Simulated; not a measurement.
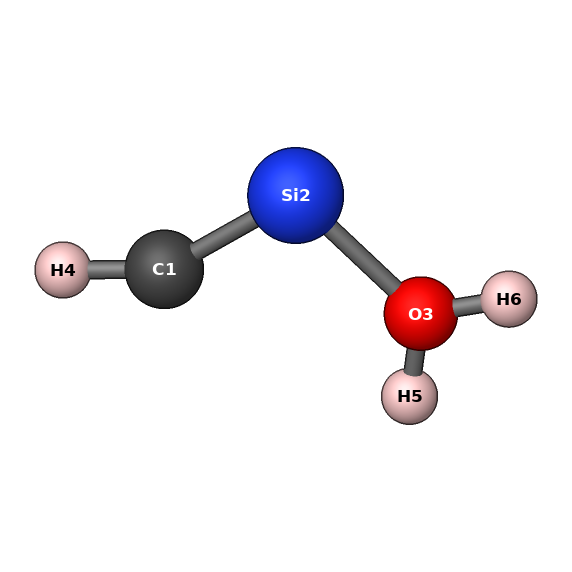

The questions are on Mulliken charges. Charge +1, singlet. The computed structure is the end point of a PBE0-D4/def2-TZVP optimisation. No frequency run is at hand to confirm it as a minimum. Method: RKS PBE0-D4/def2-TZVP.

Q: Which atom carries the highest charge (most positive or least negative)?

A: Si2 (0.45 e).

Q: And the lowest?

A: O3 (−0.43 e).

List the Mulliken charges.

| atom | value (e) |
| --- | --- |
| C1 | −0.12 |
| Si2 | 0.45 |
| O3 | −0.43 |
| H4 | 0.24 |
| H5 | 0.43 |
| H6 | 0.43 |

Mulliken values depend strongly on the basis set and can even reverse the polarity of a bond.

Cost: the PBE0-D4/def2-TZVP run behind this (6 atoms in its input) took 15 s of wall time on 2 threads of Arm Neoverse V1. The host was shared with other jobs. The program was a development build.
